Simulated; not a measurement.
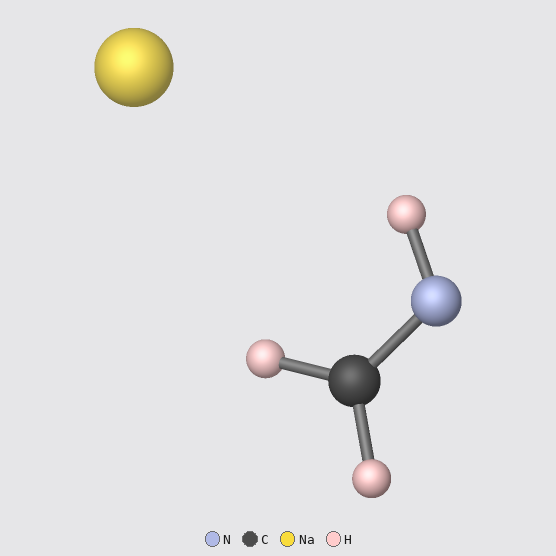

The species has charge −1 and is a spin singlet. Computed geometry: PBE0-D4/def2-TZVPD optimisation. No frequency run is at hand to confirm it as a minimum. Properties computed with RHF-CCSD(T), frozen core/def2-TZVPPD.

What does the calculation give?

The species is CH₃NNa⁻.
- T1 diagnostic: 0.017

Time and hardware: the CCSD(T)/def2-TZVPPD run behind this (6 atoms in its input) took 33 s of wall time on 2 threads of Arm Neoverse V2. The host was shared, so the time is rough. The program was a development build.
